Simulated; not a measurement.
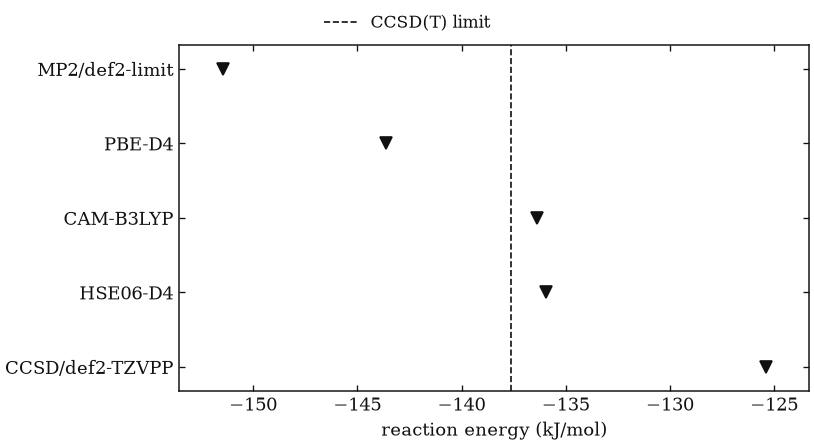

Electronic reaction energy of NH₃ (N) + AgCl ([Cl][Ag]) → AgNH₃Cl ([NH3+][Ag-][Cl]) (SMILES in brackets) at several levels (functionals in def2-TZVPP unless a basis is named), isolated molecules at PBE0-D4 triple-zeta geometries, minima by their frequencies, no zero-point or thermal terms. The line is frozen-core CCSD(T) at the basis limit (MP2 extrapolated from triple and quadruple zeta, plus CCSD(T) less MP2 in a smaller set). No dispersion term is added to CAM-B3LYP. The distance of CCSD/def2-TZVPP to the limit includes basis error. Core potentials past Kr. The limit lies 4.9 kJ/mol from CCSD(T)/def2-TZVPP, so the line itself is uncertain by a part of that.

What do zero-point energy and temperature add?

Answer. Zero-point change 11.1 kJ/mol; at 298.15 K and 1 bar the CCSD(T) limit plus thermal terms gives an enthalpy of reaction of −129.6 and a free energy of −89.9 kJ/mol (harmonic PBE0-D4 modes, ideal gas).

Give the values.

Answer.
```csv
level,kJ/mol,less CCSD(T) limit
MP2/def2-limit,−151.5,−13.8
PBE-D4,−143.6,−6.0
CAM-B3LYP,−136.4,1.3
HSE06-D4,−135.9,1.7
CCSD/def2-TZVPP,−125.4,12.2
CCSD(T) limit,−137.6,0.0
```

Caveats: outer-core shells are correlated without core-valence functions, which makes the correlated values less sure.
